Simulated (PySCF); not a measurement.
**C2H9N2PSi (SMILES P[SiH]1NCCN1): density, localisation and related maps**

| atom | x (Å) | y (Å) | z (Å) |
| --- | --- | --- | --- |
| P | 2.5102 | 0.6777 | -1.0496 |
| Si | 0.7947 | -0.4019 | -0.1681 |
| N | -0.3342 | -0.5547 | -1.4508 |
| C | -1.6753 | -0.4618 | -0.8420 |
| C | -1.6259 | 0.6285 | 0.2079 |
| N | -0.3539 | 0.3176 | 0.9627 |
| H | 3.1762 | -0.5837 | -1.4050 |
| H | 3.1565 | 0.7122 | 0.1386 |
| H | 1.2730 | -1.6750 | 0.4590 |
| H | -0.1604 | -0.2196 | -2.3962 |
| H | -2.4884 | -0.3402 | -1.5198 |
| H | -1.8048 | -1.4532 | -0.3068 |
| H | -1.6097 | 1.6346 | -0.2466 |
| H | -2.4556 | 0.4801 | 0.8977 |
| H | -0.2047 | 1.1016 | 1.5594 |

Geometry: GFN2-xTB, MD frame at 250 fs, 300 K.

Computed with PySCF, PBE0/pcSseg-1, SCF density, gas phase, non-relativistic.

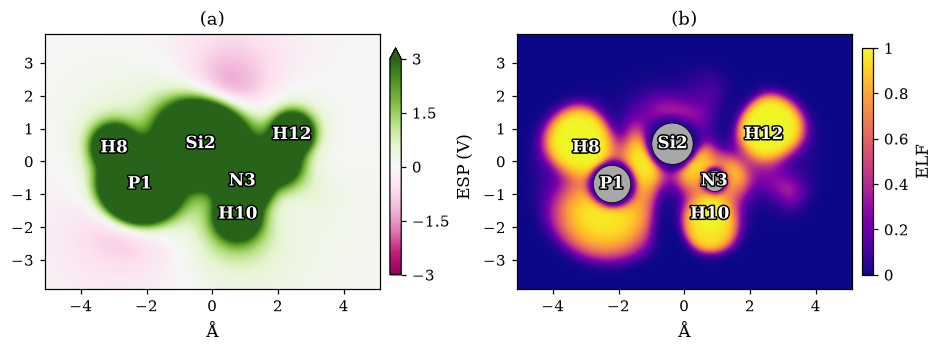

Figure 1. (a) molecular electrostatic potential; (b) ELF on the plane of atoms P1, Si2 and N3. Grey discs cover the atomic cores in the ELF map.

> What does the map show?

Atoms in the plane: P, Si, N and H. Si–N (1.72 Å): the ELF peaks at about 0.90 between the atoms (a polar covalent bond). Si–P (2.21 Å): the ELF peaks at about 0.95 between the atoms: localised, covalent bonding. N–H (1.02 Å): the ELF climbs to about 1 towards the hydrogen, as it does in any bond to H: an ordinary covalent bond to hydrogen. The ELF also peaks beside P1, away from the bonds: lone-pair regions. In this plane, outside the dense part of the molecule, the potential is most negative (−1.3 V) near N6, which lies off the plane.

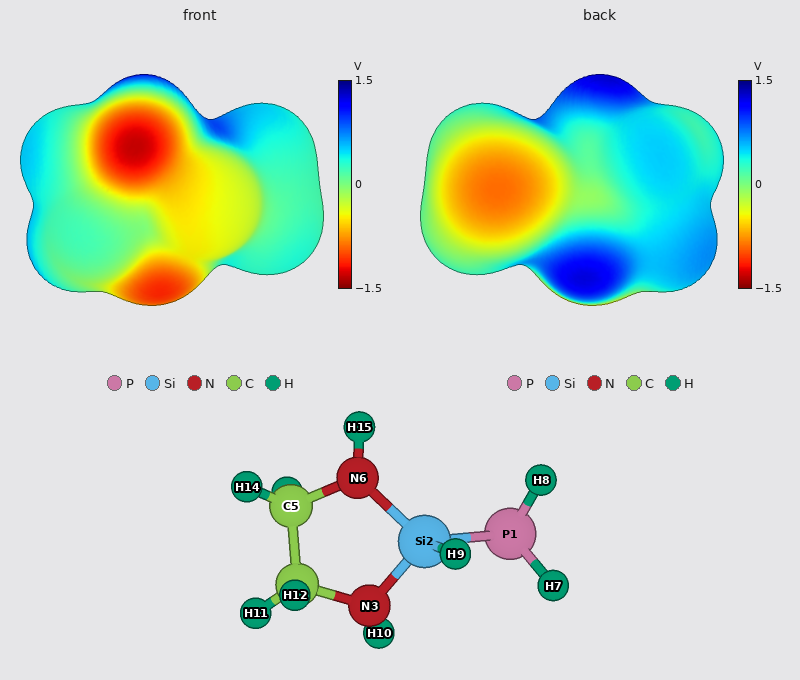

Figure 2. The electrostatic potential painted on the density surface at 0.001 e/bohr³, seen from the front and from behind; red is negative and blue positive. The bare structure is drawn below in the same view.

> Which sites attract a positive test charge, and which a negative one?

A positive charge is drawn to the negative regions and a negative charge to the positive ones. The most negative region (about −1.3 V) lies over N6, the most positive (about +1.2 V) over H10 and H15. N6 is a likely acceptor of a hydrogen bond.

Cost: the PBE0/pcSseg-1 NMR shielding run behind this (15 atoms in its input) took 23 s on one thread of Intel Xeon Platinum 8488C, with a peak memory of 0.73 GiB. The host was shared, so the time is rough.
